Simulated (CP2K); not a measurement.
# CH3BrF2Si (SMILES FC(F)[SiH2]Br): AM1

Aim: the energy change on altering one bond length of CH3BrF2Si at AM1, from 2 runs. 

Program for the calculation: CP2K 2026.2.

1 further run of the same task is left out (set aside as unsound or not needed).

## Step 1: The molecule

CH3BrF2Si: 8 atoms, total charge 0, spin state singlet. SMILES: `FC(F)[SiH2]Br`. The shape is that of a GFN2-xTB optimisation. This is one conformer, not always the lowest.

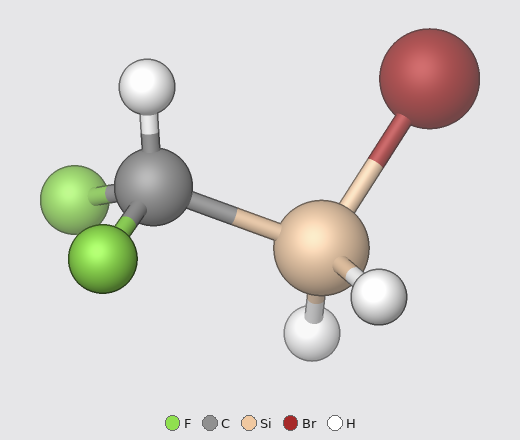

The structure, seen from a chosen angle (fluorine green, carbon grey, silicon light orange, bromine red, hydrogen white).

## Step 2: Energy and forces at AM1

Input file molecule.xyz:

```xyz
8

F      0.020640    -0.719510     1.784500
C      0.637660    -0.103670     0.738770
F      1.722870    -0.865980     0.433340
Si    -0.555500    -0.024800    -0.780890
Br    -1.508200     1.959330    -0.679100
H      1.014660     0.860650     1.110600
H     -1.582970    -1.034440    -0.620210
H      0.250850    -0.071580    -1.987030
```

Input file calc.inp:

```
&GLOBAL
    PROJECT_NAME calc
    RUN_TYPE ENERGY_FORCE
    PRINT_LEVEL MEDIUM
&END GLOBAL

&FORCE_EVAL
    METHOD Quickstep
    &DFT
        CHARGE 0
        MULTIPLICITY 1
        &QS
            METHOD AM1
            EPS_DEFAULT 1.0E-10
            &SE
                &COULOMB
                    CUTOFF [angstrom] 50
                    RC_RANGE [angstrom] 0
                &END COULOMB
                &EXCHANGE
                    CUTOFF [angstrom] 50
                    RC_RANGE [angstrom] 0
                &END EXCHANGE
            &END SE
        &END QS
        &POISSON
            PERIODIC NONE
            POISSON_SOLVER ANALYTIC
        &END POISSON
        &SCF
            SCF_GUESS ATOMIC
            EPS_SCF 1.0E-07
            MAX_SCF 50
            &OT ON
                MINIMIZER DIIS
                PRECONDITIONER FULL_ALL
            &END OT
            &OUTER_SCF
                EPS_SCF 1.0E-07
                MAX_SCF 8
            &END OUTER_SCF
        &END SCF
        &PRINT
            &MOMENTS
                PERIODIC F
                REFERENCE COM
                MAX_MOMENT 1
            &END MOMENTS
            &MO_CUBES
                NLUMO 3
                NHOMO -1
                WRITE_CUBE F
            &END MO_CUBES
            &HIRSHFELD OFF
            &END HIRSHFELD
        &END PRINT
    &END DFT
    &SUBSYS
        &CELL
            ABC [angstrom] 19.3 19 19.8
            PERIODIC NONE
        &END CELL
        &TOPOLOGY
            COORD_FILE_NAME molecule.xyz
            COORD_FILE_FORMAT XYZ
            &CENTER_COORDINATES
            &END CENTER_COORDINATES
        &END TOPOLOGY
    &END SUBSYS
    &PRINT
        &FORCES ON
        &END FORCES
    &END PRINT
&END FORCE_EVAL
```

Started as:

```console
OMP_NUM_THREADS=1 cp2k.psmp calc.inp > calc.out
```

Output:

```text
CP2K| version string:                                       CP2K version 2026.2
[...]
 GLOBAL| Method name                                                        CP2K
[...]
 GLOBAL| Run type                                                   ENERGY_FORCE
[...]
                             - Atoms:                                          8
[...]
                             - Spherical basis functions:                     23
[...]
 Number of electrons:                                                         32
[...]
     1 OT DIIS     0.15E+00    0.0     0.28747734       -53.5190812981 -5.35E+01
[...]
     7 OT DIIS     0.15E+00    0.0     0.00000003       -58.0007811518 -1.57E-12
  *** SCF run converged in     7 steps ***
  Core-core repulsion energy [eV]:                           2256.87201664292161
  Core Hamiltonian energy [eV]:                             -2608.13620986711749
  Two-electron integral energy [eV]:                        -2454.03465335385317
  Electronic energy [eV]:                                   -3835.15353654404407
  Total energy [eV]:                                        -1578.28151990112269
  Atomic reference energy [eV]:                              1572.58883899651755
  Heat of formation [kcal/mol]:                              -131.27635069338982
[...]
 SE_DIPOLE| Moment [Debye]          0.08676440       0.21213002       1.34477138
 SE_DIPOLE| Derivative [a.u.]       0.00000000       0.00000000       0.00000000
 *** WARNING in qs_scf_post_se.F:140 :: Printing of MO cube files not ***
 *** implemented for Semi-Empirical method.                           ***
 ENERGY| Total FORCE_EVAL ( QS ) energy [hartree]            -58.000781151777190
 FORCES| Atomic forces [hartree/bohr]
 FORCES|   Atom     x               y               z               |f|
 FORCES|      1 -4.60906745E-03 -1.59568132E-02  1.60197082E-02   2.30758410E-02
 FORCES|      2 -1.15295361E-02  2.97228142E-03 -1.48729021E-02   1.90517158E-02
 FORCES|      3  1.56600584E-02 -1.83478245E-02 -1.22193989E-04   2.41225004E-02
 FORCES|      4  4.29471707E-03  5.54666619E-03  4.41036641E-03   8.28621943E-03
 FORCES|      5 -7.33513761E-03  1.30189094E-02 -8.23207511E-04   1.49657582E-02
 FORCES|      6  3.01895742E-03  2.35727153E-02  1.13771772E-03   2.37924655E-02
 FORCES|      7 -3.10637927E-04 -5.93678356E-03 -2.43532652E-03   6.42438403E-03
 FORCES|      8  8.10646221E-04 -4.86915111E-03 -3.31416221E-03   5.94554043E-03
 FORCES| Sum    -4.57966998E-16  5.75928194E-16  2.80331314E-15
 FORCES| Total atomic force                                       2.89827390E-15
[...]
```

Wall time 2.2 s (1 thread of Intel Xeon Platinum 8259CL at 2.50GHz (Skylake/Cascade Lake), shared host); peak memory 0.19 GiB.

## Step 3: The distorted shape, same level

Input file molecule.xyz:

```xyz
8

F      0.592274    -1.910018     1.723424
C      1.209294    -1.294178     0.677694
F      2.294504    -2.056488     0.372264
Si     0.016134    -1.215308    -0.841966
Br    -1.508200     1.959330    -0.679100
H      1.586294    -0.329858     1.049524
H     -1.011336    -2.224948    -0.681286
H      0.822484    -1.262088    -2.048106
```

Input file molecule.inp:

```
&GLOBAL
  PROJECT molecule
  RUN_TYPE ENERGY_FORCE
  PRINT_LEVEL MEDIUM
&END

&FORCE_EVAL
  METHOD QS
  &DFT
    CHARGE 0
    MULTIPLICITY 1
    ! Quickstep
    &QS
      METHOD AM1
      EPS_DEFAULT 1.0E-10
      &SE
        &COULOMB
          CUTOFF [angstrom] 50
          RC_RANGE [angstrom] 0
        &END
        &EXCHANGE
          CUTOFF [angstrom] 50
          RC_RANGE [angstrom] 0
        &END
      &END
    &END
    &POISSON
      PERIODIC NONE
      POISSON_SOLVER ANALYTIC
    &END
    ! self-consistent field
    &SCF
      SCF_GUESS ATOMIC
      EPS_SCF 1.0E-07
      MAX_SCF 50
      &OT ON
        MINIMIZER DIIS
        PRECONDITIONER FULL_ALL
      &END
      &OUTER_SCF
        EPS_SCF 1.0E-07
        MAX_SCF 8
      &END
    &END
    ! extra output
    &PRINT
      &MOMENTS
        PERIODIC F
        REFERENCE COM
        MAX_MOMENT 1
      &END
      &MO_CUBES
        NLUMO 3
        NHOMO -1
        WRITE_CUBE F
      &END
      &HIRSHFELD OFF
      &END
    &END
  &END
  &SUBSYS
    ! vacuum box
    &CELL
      ABC [angstrom] 19.8 20.2 19.8
      PERIODIC NONE
    &END
    &TOPOLOGY
      COORD_FILE_NAME molecule.xyz
      COORD_FILE_FORMAT XYZ
      &CENTER_COORDINATES
      &END
    &END
  &END
  ! extra output
  &PRINT
    &FORCES ON
    &END
  &END
&END
```

Started as:

```console
OMP_NUM_THREADS=1 cp2k.psmp -i molecule.inp > molecule.out 2>&1
```

Output:

```text
CP2K| version string:                                       CP2K version 2026.2
[...]
 GLOBAL| Method name                                                        CP2K
[...]
 GLOBAL| Run type                                                   ENERGY_FORCE
[...]
                             - Atoms:                                          8
[...]
                             - Spherical basis functions:                     23
[...]
 Number of electrons:                                                         32
[...]
     1 OT DIIS     0.15E+00    0.0     0.27700149       -53.5672675833 -5.36E+01
[...]
     8 OT DIIS     0.15E+00    0.0     0.00000005       -57.8690681132 -2.28E-12
  *** SCF run converged in     8 steps ***
  Core-core repulsion energy [eV]:                           2082.48518619775678
  Core Hamiltonian energy [eV]:                             -2608.88411548200247
  Two-electron integral energy [eV]:                        -2096.59699312970815
  Electronic energy [eV]:                                   -3657.18261204685678
  Total energy [eV]:                                        -1574.69742584910000
  Atomic reference energy [eV]:                              1572.58883899651755
  Heat of formation [kcal/mol]:                               -48.62517182425505
[...]
 SE_DIPOLE| Moment [Debye]         -1.41607849       3.05536415       1.33645255
 SE_DIPOLE| Derivative [a.u.]       0.00000000       0.00000000       0.00000000
 *** WARNING in qs_scf_post_se.F:140 :: Printing of MO cube files not ***
 *** implemented for Semi-Empirical method.                           ***
 ENERGY| Total FORCE_EVAL ( QS ) energy [hartree]            -57.869068113185932
 FORCES| Atomic forces [hartree/bohr]
 FORCES|   Atom     x               y               z               |f|
 FORCES|      1 -5.34440928E-03 -1.62107431E-02  1.48225112E-02   2.26065862E-02
 FORCES|      2 -1.78534981E-02  1.30049991E-02 -1.55833937E-02   2.70318249E-02
 FORCES|      3  1.36036306E-02 -1.85296850E-02 -2.99643062E-03   2.31816003E-02
 FORCES|      4 -8.46319850E-03  3.68738723E-02  8.49683264E-03   3.87750481E-02
 FORCES|      5  2.23814831E-02 -4.66564666E-02 -2.57202411E-03   5.18109252E-02
 FORCES|      6  3.44859913E-03  2.37429324E-02  1.54662283E-03   2.40418742E-02
 FORCES|      7 -3.29517287E-03  3.98548757E-03 -2.31306489E-03   5.66502821E-03
 FORCES|      8 -4.47743406E-03  3.78960330E-03 -1.40105329E-03   6.03087550E-03
 FORCES| Sum    -2.63677968E-16 -1.14491749E-16 -1.72084569E-15
 FORCES| Total atomic force                                       1.74469032E-15
[...]
```

Wall time 2.5 s (1 thread of Intel Xeon Platinum 8259CL at 2.50GHz (Skylake/Cascade Lake), shared host); peak memory 0.19 GiB.

## Step 4: Summary of results

At AM1:

| quantity | value |
| --- | --- |
| first shape: total energy | -58.00078 Eh |
| first shape: dipole moment | 1.36 D |
| first shape: heat of formation at this unrelaxed shape | -131.3 kcal/mol |
| first shape: largest force on an atom | 1.240 eV/Å |
| distorted shape: total energy | -57.86907 Eh |
| distorted shape: dipole moment | 3.62 D |
| distorted shape: heat of formation at this unrelaxed shape | -48.6 kcal/mol |
| distorted shape: largest force on an atom | 2.664 eV/Å |
| energy change with the Si4–Br5 bond stretched from 2.203 to 3.525 Å | 3.584 eV |

What this shows: One bond (distorted shape) is far stretched, which a spin-restricted single reference describes badly. With the Si4–Br5 bond stretched from 2.203 to 3.525 Å the energy rises by 3.58 eV (83 kcal/mol). The first shape isn't relaxed at this level, so the change isn't measured from a minimum. A restricted reference can't describe the breaking bond well at this length. The largest force (first shape) is 1.24 eV/Å: the shape isn't a stationary point for this species at this level.
